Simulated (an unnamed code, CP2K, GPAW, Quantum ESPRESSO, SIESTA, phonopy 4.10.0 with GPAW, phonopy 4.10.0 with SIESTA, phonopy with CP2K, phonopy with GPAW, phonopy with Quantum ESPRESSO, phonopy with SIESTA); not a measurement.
# Rb3SeI (Pm-3m): zone-centre modes from displaced atoms, part 2 of 3

Is this structure of Rb3SeI (Pm-3m) stable at the zone centre, and do the programs agree?

Quantum ESPRESSO 7.5; DFT LDA, plane waves, GBRV ultrasoft pseudopotentials (first level; the others are named where they enter).

So far, highest optical zone-centre mode (no LO-TO term) (cm⁻¹): step 5 (from forces to phonons, Quantum ESPRESSO LDA (own cell)) 158.

The structure was built from a prototype and need not be the compound's stable phase.

### 7. Displaced cells, SIESTA LDA DZP (own cell)

Level of this step: DFT LDA, numerical atomic orbitals (DZP), PseudoDojo norm-conserving pseudopotentials converted to PSML (SIESTA).

forces.py reads:

```python
import os
import numpy as np
from ase.io import read, write
from ase.units import Rydberg
from ase.calculators.siesta import Siesta
from ase.calculators.siesta.parameters import Species
from glob import glob

def calculator(label):
    return Siesta(label='siesta', directory=label, command='mpirun -n 4 siesta < PREFIX.fdf > PREFIX.out', xc='PW92', basis_set='DZP',
                  energy_shift=0.005 * Rydberg, mesh_cutoff=800 * Rydberg, spin='non-polarized', pseudo_path=os.path.abspath('pseudo'), symlink_pseudos=True,
                  species=[Species(symbol=e, basis_set='DZP', pseudopotential=e + '.psml') for e in ['I', 'Se', 'Rb']],
                  fdf_arguments={'kgrid.MonkhorstPack': ['4 0 0 0.0', '0 4 0 0.0', '0 0 4 0.0'], 'SCF.DM.Tolerance': 1e-6, 'MaxSCFIterations': 200, 'SCF.MustConverge': True,
                                 'ElectronicTemperature': '0.01 eV', 'SCF.Mixer.Weight': 0.2, 'SCF.Mixer.History': 8, 'Diag.ParallelOverK': True,
                                 'Grid.CellSampling': ['0.5 0.5 0.0', '0.5 0.0 0.5', '0.0 0.5 0.5']})

forces = []
for name in sorted(glob('POSCAR-*')):
    atoms = read(name, format='vasp')
    atoms.calc = calculator(name.replace('POSCAR', 'disp'))
    forces.append(atoms.get_forces())
    print(name, 'energy', round(atoms.get_potential_energy(), 6), 'eV  largest force', round(float(abs(forces[-1]).max()), 5), 'eV/A', flush=True)
np.save('forces.npy', np.array(forces))
```

POSCAR reads:

```
I  Se Rb
 1.0000000000000000
     6.3904483999999968    0.0000000000000000    0.0000000000000000
     0.0000000000000000    6.3904483999999968    0.0000000000000000
     0.0000000000000000    0.0000000000000000    6.3904483999999968
 I   Se  Rb 
   1   1   3
Direct
  0.0000000000000000  0.0000000000000000  0.0000000000000000
  0.5000000000000000  0.5000000000000000  0.5000000000000000
  0.5000000000000000  0.5000000000000000  0.0000000000000000
  0.5000000000000000  0.0000000000000000  0.5000000000000000
  0.0000000000000000  0.5000000000000000  0.5000000000000000
```

displace.py reads:

```python
import phonopy
from phonopy.interface.calculator import read_crystal_structure, write_supercells_with_displacements

cell, info = read_crystal_structure('POSCAR', interface_mode='vasp')
ph = phonopy.Phonopy(cell, supercell_matrix=[1, 1, 1], primitive_matrix='P')
ph.generate_displacements(distance=0.02)
write_supercells_with_displacements('vasp', ph.supercell, ph.supercells_with_displacements)
ph.save('phonopy_disp.yaml')
print(len(ph.supercells_with_displacements), 'displaced supercells of', len(ph.supercell), 'atoms')
```

The run is started by

```sh
$ python displace.py
$ python forces.py
```

Log:

```text
POSCAR-001 energy -5867.271256 eV  largest force 0.00558 eV/A
POSCAR-002 energy -5867.270309 eV  largest force 0.0935 eV/A
POSCAR-003 energy -5867.270761 eV  largest force 0.07331 eV/A
```

Worked out from the results:

```
net force left over, by displaced cell : 1.00e-5, 1.00e-5, 1.00e-5 eV/Å
```

The largest force components lie between 0.0056 and 0.093 eV/Å.

### 8. From forces to phonons, SIESTA LDA DZP (own cell)

phonons.py reads:

```python
import numpy as np
import phonopy

ph = phonopy.load('phonopy_disp.yaml', produce_fc=False, is_nac=False)
f = np.load('forces.npy')
ph.forces = f - f.mean(axis=1, keepdims=True)
ph.produce_force_constants()
ph.symmetrize_force_constants()
ph.run_qpoints([[0, 0, 0]])
print('THz', np.round(ph.qpoints.frequencies[0], 3))
ph.set_irreps([0, 0, 0], degeneracy_tolerance=0.05)
ph.show_irreps()
```

The run is started by

```sh
$ python phonons.py
```

Log:

```text
THz [-1.625 -1.625 -1.625 -0.951 -0.951 -0.951 -0.    -0.     0.     1.63
  1.63   1.63   5.254  5.254  5.254]

-------------------------------
  Irreducible representations
-------------------------------
q-point: [0. 0. 0.]
Point group: m-3m
Point group at q-point: m-3m

Original rotation matrices:

     1         2         3         4         5         6
 --------  --------  --------  --------  --------  --------
  1  0  0  -1  0  0   0 -1  0   0  1  0  -1  0  0   1  0  0
  0  1  0   0 -1  0   1  0  0  -1  0  0   0 -1  0   0  1  0
  0  0  1   0  0 -1   0  0  1   0  0 -1   0  0  1   0  0 -1

     7         8         9        10        11        12
 --------  --------  --------  --------  --------  --------
  0  1  0   0 -1  0   1  0  0  -1  0  0   0 -1  0   0  1  0
 -1  0  0   1  0  0   0 -1  0   0  1  0  -1  0  0   1  0  0
  0  0  1   0  0 -1   0  0 -1   0  0  1   0  0 -1   0  0  1

    13        14        15        16        17        18
 --------  --------  --------  --------  --------  --------
 -1  0  0   1  0  0   0  1  0   0 -1  0   0  0  1   0  0 -1
  0  1  0   0 -1  0   1  0  0  -1  0  0   1  0  0  -1  0  0
  0  0 -1   0  0  1   0  0 -1   0  0  1   0  1  0   0 -1  0

    19        20        21        22        23        24
 --------  --------  --------  --------  --------  --------
  0  0  1   0  0 -1   0  0  1   0  0 -1   0  0  1   0  0 -1
  0 -1  0   0  1  0  -1  0  0   1  0  0   0  1  0   0 -1  0
  1  0  0  -1  0  0   0 -1  0   0  1  0  -1  0  0   1  0  0

    25        26        27        28        29        30
 --------  --------  --------  --------  --------  --------
  0  0 -1   0  0  1   0  0 -1   0  0  1   0  0 -1   0  0  1
  1  0  0  -1  0  0   0 -1  0   0  1  0  -1  0  0   1  0  0
  0 -1  0   0  1  0  -1  0  0   1  0  0   0  1  0   0 -1  0

    31        32        33        34        35        36
 --------  --------  --------  --------  --------  --------
  0  0 -1   0  0  1   0  1  0   0 -1  0   1  0  0  -1  0  0
[...]
37        38        39        40        41        42
 --------  --------  --------  --------  --------  --------
[...]
43        44        45        46        47        48
 --------  --------  --------  --------  --------  --------
[...]
Transformation matrix:

 1.000  0.000  0.000
 0.000  1.000  0.000
 0.000  0.000  1.000

Rotation matrices after transformation matrix:

     E         i        C4        S4       C4^2       sgh
 --------  --------  --------  --------  --------  --------
[...]
C4        S4       C4^2       sgh       C2        sgd
 --------  --------  --------  --------  --------  --------
[...]
C4^2       sgh       C2        sgd       C3        S6
 --------  --------  --------  --------  --------  --------
[...]
C2        sgd       C3        S6        C4        S4
 --------  --------  --------  --------  --------  --------
[...]
C3        S6        C2        sgd       C3        S6
 --------  --------  --------  --------  --------  --------
[...]
C4        S4        C3        S6        C4        S4
 --------  --------  --------  --------  --------  --------
[...]
0  1  0   0 -1  0   0  0  1   0  0 -1   0  0  1   0  0 -1
  1  0  0  -1  0  0   1  0  0  -1  0  0   0 -1  0   0  1  0

    C3        S6        C2        sgd       C3        S6
 --------  --------  --------  --------  --------  --------
  0 -1  0   0  1  0  -1  0  0   1  0  0   0 -1  0   0  1  0
  0  0  1   0  0 -1   0  0  1   0  0 -1   0  0 -1   0  0  1
 -1  0  0   1  0  0   0  1  0   0 -1  0   1  0  0  -1  0  0

    C2        sgd       C3        S6        C4        S4
 --------  --------  --------  --------  --------  --------
 -1  0  0   1  0  0   0  1  0   0 -1  0   1  0  0  -1  0  0
  0  0 -1   0  0  1   0  0 -1   0  0  1   0  0 -1   0  0  1
  0 -1  0   0  1  0  -1  0  0   1  0  0   0  1  0   0 -1  0

Character table:

  1 (  -1.625): T2u
    ( 3,   0.0) ( 3, 180.0) ( 1, 180.0) ( 1,   0.0) ( 1, 180.0) ( 1,   0.0)
    ( 1, 180.0) ( 1,   0.0) ( 1, 180.0) ( 1,   0.0) ( 1,   0.0) ( 1, 180.0)
    ( 1, 180.0) ( 1,   0.0) ( 1,   0.0) ( 1, 180.0) ( 0,   0.0) ( 0,   0.0)
    ( 1,   0.0) ( 1, 180.0) ( 0,   0.0) ( 0,   0.0) ( 1, 180.0) ( 1,   0.0)
    ( 0,   0.0) ( 0,   0.0) ( 1,   0.0) ( 1, 180.0) ( 0,   0.0) ( 0,   0.0)
    ( 1, 180.0) ( 1,   0.0) ( 0,   0.0) ( 0,   0.0) ( 1, 180.0) ( 1,   0.0)
    ( 0,   0.0) ( 0,   0.0) ( 1,   0.0) ( 1, 180.0) ( 0,   0.0) ( 0,   0.0)
    ( 1,   0.0) ( 1, 180.0) ( 0,   0.0) ( 0,   0.0) ( 1, 180.0) ( 1,   0.0)

  4 (  -0.951): T1u
    ( 3,   0.0) ( 3, 180.0) ( 1,   0.0) ( 1, 180.0) ( 1, 180.0) ( 1,   0.0)
    ( 1,   0.0) ( 1, 180.0) ( 1, 180.0) ( 1,   0.0) ( 1, 180.0) ( 1,   0.0)
    ( 1, 180.0) ( 1,   0.0) ( 1, 180.0) ( 1,   0.0) ( 0,   0.0) ( 0,   0.0)
    ( 1, 180.0) ( 1,   0.0) ( 0,   0.0) ( 0,   0.0) ( 1,   0.0) ( 1, 180.0)
    ( 0,   0.0) ( 0,   0.0) ( 1, 180.0) ( 1,   0.0) ( 0,   0.0) ( 0,   0.0)
    ( 1,   0.0) ( 1, 180.0) ( 0,   0.0) ( 0,   0.0) ( 1,   0.0) ( 1, 180.0)
    ( 0,   0.0) ( 0,   0.0) ( 1, 180.0) ( 1,   0.0) ( 0,   0.0) ( 0,   0.0)
    ( 1, 180.0) ( 1,   0.0) ( 0,   0.0) ( 0,   0.0) ( 1,   0.0) ( 1, 180.0)

  7 (  -0.000): T1u
[...]
10 (   1.630): T1u
[...]
13 (   5.254): T1u
    ( 3,   0.0) ( 3, 180.0) ( 1,   0.0) ( 1, 180.0) ( 1, 180.0) ( 1,   0.0)
    ( 1,   0.0) ( 1, 180.0) ( 1, 180.0) ( 1,   0.0) ( 1, 180.0) ( 1,   0.0)
    ( 1, 180.0) ( 1,   0.0) ( 1, 180.0) ( 1,   0.0) ( 0,   0.0) ( 0,   0.0)
    ( 1, 180.0) ( 1,   0.0) ( 0,   0.0) ( 0,   0.0) ( 1,   0.0) ( 1, 180.0)
    ( 0,   0.0) ( 0,   0.0) ( 1, 180.0) ( 1,   0.0) ( 0,   0.0) ( 0,   0.0)
    ( 1,   0.0) ( 1, 180.0) ( 0,   0.0) ( 0,   0.0) ( 1,   0.0) ( 1, 180.0)
    ( 0,   0.0) ( 0,   0.0) ( 1, 180.0) ( 1,   0.0) ( 0,   0.0) ( 0,   0.0)
    ( 1, 180.0) ( 1,   0.0) ( 0,   0.0) ( 0,   0.0) ( 1,   0.0) ( 1, 180.0)
```

Numbers from this step:

* highest optical zone-centre mode (no LO-TO term): 175.2 cm⁻¹
* lowest optical zone-centre mode: -54.21 cm⁻¹

No LO-TO term; unit eigenvectors of the mass-weighted matrix. The modes at Γ (shares of kinetic energy by element, %) (negative means imaginary):

| mode | frequency (cm⁻¹) | symmetry | I % | Se % | Rb % |
| --- | --- | --- | --- | --- | --- |
| 1 | -54.2 | T2u | 0 | 0 | 100 |
| 2 | -54.2 | T2u | 0 | 0 | 100 |
| 3 | -54.2 | T2u | 0 | 0 | 100 |
| 4 | -31.7 | T1u | 59 | 0 | 41 |
| 5 | -31.7 | T1u | 59 | 0 | 41 |
| 6 | -31.7 | T1u | 59 | 0 | 41 |
| 7 | 0.0 | T1u | 27 | 17 | 55 |
| 8 | 0.0 | T1u | 27 | 17 | 55 |
| 9 | 0.0 | T1u | 27 | 17 | 55 |
| 10 | 54.4 | T1u | 13 | 34 | 53 |
| 11 | 54.4 | T1u | 13 | 34 | 53 |
| 12 | 54.4 | T1u | 13 | 34 | 53 |
| 13 | 175.2 | T1u | 0 | 49 | 51 |
| 14 | 175.2 | T1u | 0 | 49 | 51 |
| 15 | 175.2 | T1u | 0 | 49 | 51 |

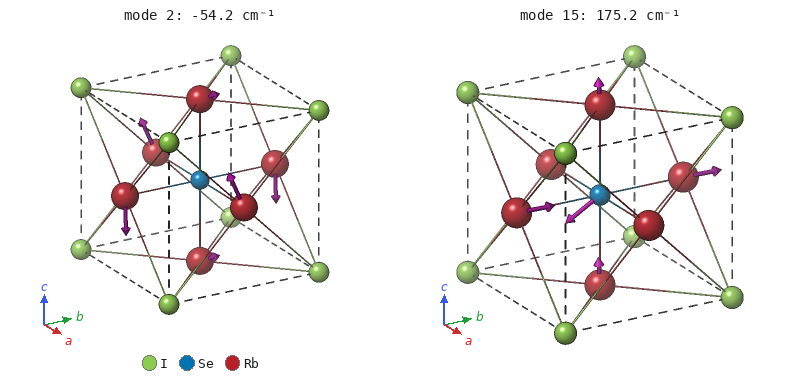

Displacement patterns of modes 2 and 15 at Γ; arrows are exaggerated. Some periodic images of atoms are drawn too.

The highest optical mode goes from 158 cm⁻¹ in the first level to 175 cm⁻¹, in a cell 4.8 % larger.

### 9. Side by side: Quantum ESPRESSO LDA GBRV ultrasoft 40 (own cell) and SIESTA LDA DZP (own cell)

Both runs label their modes, so like is set beside like.

Worked out from the results:

| Property | Result |
| --- | --- |
| root-mean-square difference | 16.32 cm⁻¹ |
| largest difference | 25.29 cm⁻¹ |

Optical modes, paired by symmetry label. Frequencies side by side, by row:

| q (reciprocal lattice) | mode | Quantum ESPRESSO LDA GBRV ultrasoft 40 (own cell) (cm⁻¹) | SIESTA LDA DZP (own cell) (cm⁻¹) |
| --- | --- | --- | --- |
| 0 0 0 | 1 | -38.37 | -31.72 |
| 0 0 0 | 2 | -38.37 | -31.72 |
| 0 0 0 | 3 | -38.37 | -31.72 |
| 0 0 0 | 4 | -28.92 | -54.21 |
| 0 0 0 | 5 | -28.92 | -54.21 |
| 0 0 0 | 6 | -28.92 | -54.21 |
| 0 0 0 | 10 | 44.99 | 54.36 |
| 0 0 0 | 11 | 44.99 | 54.36 |
| 0 0 0 | 12 | 44.99 | 54.36 |
| 0 0 0 | 13 | 158.1 | 175.2 |
| 0 0 0 | 14 | 158.1 | 175.2 |
| 0 0 0 | 15 | 158.1 | 175.2 |

The largest difference on the solved modes is 25.3 cm⁻¹, 16 % of the first level's highest frequency, on a mode that goes from 29i to 54i cm⁻¹.

### 10. Displaced cells, GPAW LDA dzp

Atomic orbitals (dzp) on a grid make a smaller and less complete basis than plane waves.

This step: DFT LDA, scalar-relativistic, numerical atomic orbitals (dzp), GPAW PAW setups (GPAW 26.7.0).

forces.py reads:

```python
import os
import numpy as np
from ase.io import read, write
from gpaw import GPAW, FermiDirac
from glob import glob
from ase.parallel import parprint, world

def calculator(label):
    return GPAW(mode='lcao', basis='dzp', h=0.14, xc='LDA', kpts={'size': (4, 4, 4), 'gamma': True},
                occupations=FermiDirac(0.01), convergence={'density': 1e-7}, maxiter=200, txt=label + '.txt')

forces = []
for name in sorted(glob('POSCAR-*')):
    atoms = read(name, format='vasp')
    atoms.calc = calculator(name.replace('POSCAR', 'disp'))
    forces.append(atoms.get_forces())
    parprint(name, 'energy', round(atoms.get_potential_energy(), 6), 'eV  largest force', round(float(abs(forces[-1]).max()), 5), 'eV/A', flush=True)
if world.rank == 0:
    np.save('forces.npy', np.array(forces))
```

POSCAR reads:

```
I  Se Rb
 1.0000000000000000
     6.2912955000000021    0.0000000000000000    0.0000000000000000
     0.0000000000000000    6.2912955000000021    0.0000000000000000
     0.0000000000000000    0.0000000000000000    6.2912955000000021
 I   Se  Rb 
   1   1   3
Direct
  0.0000000000000000  0.0000000000000000  0.0000000000000000
  0.5000000000000000  0.5000000000000000  0.5000000000000000
  0.5000000000000000  0.5000000000000000  0.0000000000000000
  0.5000000000000000  0.0000000000000000  0.5000000000000000
  0.0000000000000000  0.5000000000000000  0.5000000000000000
```

displace.py is that of step 7.

The run is started by

```sh
$ python displace.py
$ mpirun -n 4 gpaw python forces.py
```

Log:

```text
POSCAR-001 energy -13.783693 eV  largest force 0.00778 eV/A
POSCAR-002 energy -13.782984 eV  largest force 0.10115 eV/A
POSCAR-003 energy -13.782992 eV  largest force 0.08913 eV/A
```

Worked out from the results:

```yaml
net_force_left_over_by_displaced_cell: 0.00716, 0.02034, 9.30e-4 eV/Å
```

The largest force components lie between 0.0078 and 0.10 eV/Å. The forces don't sum to zero: up to 0.020 eV/Å is left over, a ripple of the grid that the frequencies inherit.

### 11. From forces to phonons, GPAW LDA dzp

phonons.py is that of step 8.

The run is started by

```sh
$ python phonons.py
```

Log:

```text
THz [-1.626 -1.626 -1.626 -1.111 -1.111 -1.111 -0.    -0.    -0.     1.199
  1.199  1.199  5.538  5.538  5.538]

-------------------------------
  Irreducible representations
-------------------------------
q-point: [0. 0. 0.]
Point group: m-3m
Point group at q-point: m-3m

Original rotation matrices:

     1         2         3         4         5         6
 --------  --------  --------  --------  --------  --------
  1  0  0  -1  0  0   0 -1  0   0  1  0  -1  0  0   1  0  0
  0  1  0   0 -1  0   1  0  0  -1  0  0   0 -1  0   0  1  0
  0  0  1   0  0 -1   0  0  1   0  0 -1   0  0  1   0  0 -1

     7         8         9        10        11        12
 --------  --------  --------  --------  --------  --------
[...]
13        14        15        16        17        18
 --------  --------  --------  --------  --------  --------
[...]
37        38        39        40        41        42
[...]
43        44        45        46        47        48
[...]
Transformation matrix:

 1.000  0.000  0.000
 0.000  1.000  0.000
[...]
C2        sgd       C3        S6        C4        S4
[...]
C3        S6        C2        sgd       C3        S6
[...]
C4        S4        C3        S6        C4        S4
[...]
C3        S6        C2        sgd       C3        S6
 --------  --------  --------  --------  --------  --------
[...]
C2        sgd       C3        S6        C4        S4
 --------  --------  --------  --------  --------  --------
[...]
0  0 -1   0  0  1   0  0 -1   0  0  1   0  0 -1   0  0  1
  0 -1  0   0  1  0  -1  0  0   1  0  0   0  1  0   0 -1  0

Character table:

  1 (  -1.626): T2u
    ( 3,   0.0) ( 3, 180.0) ( 1, 180.0) ( 1,   0.0) ( 1, 180.0) ( 1,   0.0)
    ( 1, 180.0) ( 1,   0.0) ( 1, 180.0) ( 1,   0.0) ( 1,   0.0) ( 1, 180.0)
    ( 1, 180.0) ( 1,   0.0) ( 1,   0.0) ( 1, 180.0) ( 0,   0.0) ( 0,   0.0)
[...]
4 (  -1.111): T1u
[...]
7 (  -0.000): T1u
[...]
10 (   1.199): T1u
[...]
13 (   5.538): T1u
[...]
( 0,   0.0) ( 0,   0.0) ( 1, 180.0) ( 1,   0.0) ( 0,   0.0) ( 0,   0.0)
    ( 1, 180.0) ( 1,   0.0) ( 0,   0.0) ( 0,   0.0) ( 1,   0.0) ( 1, 180.0)
```

Numbers from this step:

* highest optical zone-centre mode (no LO-TO term): 184.7 cm⁻¹
* lowest optical zone-centre mode: -54.23 cm⁻¹

No LO-TO term; unit eigenvectors of the mass-weighted matrix. The modes at Γ (shares of kinetic energy by element, %) (negative means imaginary):

| mode | frequency (cm⁻¹) | symmetry | I % | Se % | Rb % |
| --- | --- | --- | --- | --- | --- |
| 1 | -54.2 | T2u | 0 | 0 | 100 |
| 2 | -54.2 | T2u | 0 | 0 | 100 |
| 3 | -54.2 | T2u | 0 | 0 | 100 |
| 4 | -37.1 | T1u | 60 | 0 | 40 |
| 5 | -37.1 | T1u | 60 | 0 | 40 |
| 6 | -37.1 | T1u | 60 | 0 | 40 |
| 7 | 0.0 | T1u | 27 | 17 | 55 |
| 8 | 0.0 | T1u | 27 | 17 | 55 |
| 9 | 0.0 | T1u | 27 | 17 | 55 |
| 10 | 40.0 | T1u | 12 | 41 | 47 |
| 11 | 40.0 | T1u | 12 | 41 | 47 |
| 12 | 40.0 | T1u | 12 | 41 | 47 |
| 13 | 184.7 | T1u | 0 | 42 | 58 |
| 14 | 184.7 | T1u | 0 | 42 | 58 |
| 15 | 184.7 | T1u | 0 | 42 | 58 |

The highest optical mode goes from 158 cm⁻¹ in the first level to 185 cm⁻¹ in the same cell.

### 12. Side by side: Quantum ESPRESSO LDA GBRV ultrasoft 40 (own cell) and GPAW LDA dzp

Numbers from this step:

```yaml
root_mean_square_difference: 18.54 cm⁻¹
largest_difference: 26.61 cm⁻¹
```

Optical modes, paired by symmetry label. Frequencies side by side, by row:

| q (reciprocal lattice) | mode | Quantum ESPRESSO LDA GBRV ultrasoft 40 (own cell) (cm⁻¹) | GPAW LDA dzp (cm⁻¹) |
| --- | --- | --- | --- |
| 0 0 0 | 1 | -38.37 | -37.06 |
| 0 0 0 | 2 | -38.37 | -37.06 |
| 0 0 0 | 3 | -38.37 | -37.06 |
| 0 0 0 | 4 | -28.92 | -54.23 |
| 0 0 0 | 5 | -28.92 | -54.23 |
| 0 0 0 | 6 | -28.92 | -54.23 |
| 0 0 0 | 10 | 44.99 | 40.01 |
| 0 0 0 | 11 | 44.99 | 40.01 |
| 0 0 0 | 12 | 44.99 | 40.01 |
| 0 0 0 | 13 | 158.1 | 184.7 |
| 0 0 0 | 14 | 158.1 | 184.7 |
| 0 0 0 | 15 | 158.1 | 184.7 |

The largest difference on the solved modes is 26.6 cm⁻¹, 17 % of the first level's highest frequency, on a mode that goes from 158 to 185 cm⁻¹.

### 13. Forces on displaced atoms, CP2K GFN1-xTB

Extended tight binding keeps a minimal basis and fitted matrix elements, to save cost against DFT; its parameters were fitted to molecules.

This step: GFN1-xTB tight binding, periodic (CP2K 2026.2).

forces.py reads:

```python
import os
import numpy as np
from ase.io import read, write
from ase.calculators.cp2k import CP2K
from glob import glob

INP = '''&FORCE_EVAL
 &DFT
  &QS
   METHOD xTB
   EPS_DEFAULT 1E-12
   &XTB
    GFN_TYPE 1
    DO_EWALD T
    CHECK_ATOMIC_CHARGES F
   &END
  &END
  &POISSON
   &EWALD
    EWALD_TYPE SPME
    ALPHA 1.0
    GMAX 75
   &END
  &END
  &KPOINTS
   SCHEME MONKHORST-PACK 4 4 4
   GAMMA_CENTERED T
  &END
  &SCF
   EPS_SCF 1E-6
   SCF_GUESS ATOMIC
   ADDED_MOS 10
   &DIAGONALIZATION
   &END
   &MIXING
    METHOD BROYDEN_MIXING
    ALPHA 0.2
    NBUFFER 10
   &END
   &SMEAR
    METHOD FERMI_DIRAC
    ELECTRONIC_TEMPERATURE 300
   &END
  &END
 &END
&END'''

def calculator(label):
    return CP2K(command='mpirun -n 4 cp2k.psmp -s', label=label, xc=None, basis_set=None, basis_set_file=None, potential_file=None,
                pseudo_potential=None, cutoff=None, max_scf=200, poisson_solver=None, stress_tensor=False, print_level='MEDIUM', inp=INP)

forces = []
for name in sorted(glob('POSCAR-*')):
    atoms = read(name, format='vasp')
    atoms.calc = calculator(name.replace('POSCAR', 'disp'))
    forces.append(atoms.get_forces())
    print(name, 'energy', round(atoms.get_potential_energy(), 6), 'eV  largest force', round(float(abs(forces[-1]).max()), 5), 'eV/A', flush=True)
    atoms.calc.close()
np.save('forces.npy', np.array(forces))
```

POSCAR is that of step 10.

displace.py: that of step 10 with these lines changed.

```diff
@@ -5,3 +5,3 @@
 ph = phonopy.Phonopy(cell, supercell_matrix=[1, 1, 1], primitive_matrix='P')
-ph.generate_displacements(distance=0.02)
+ph.generate_displacements(distance=0.03)
 write_supercells_with_displacements('vasp', ph.supercell, ph.supercells_with_displacements)
```

The run is started by

```sh
$ python displace.py
$ python forces.py
```

Log:

```text
POSCAR-001 energy -229.851463 eV  largest force 0.00528 eV/A
POSCAR-002 energy -229.849273 eV  largest force 0.14564 eV/A
POSCAR-003 energy -229.850432 eV  largest force 0.06643 eV/A
```

Numbers from this step:

| Property | Result |
| --- | --- |
| net force left over, by displaced cell | 0, 0, 0 eV/Å |

The largest force components lie between 0.0053 and 0.15 eV/Å.

(Part 2 of 3 ends here.)

[Host names and launcher messages were left out of these logs when they were recorded.]

[Logs are printed without paths, hosts, clocks, repeated set-up lines and the standing remarks that a program may print on its own settings, such as how far it seeks lower states.]

[Hosts, paths, dates, database ids (printed as entryN), source tags and the programs' standing remarks are cut or masked in the printed files.]
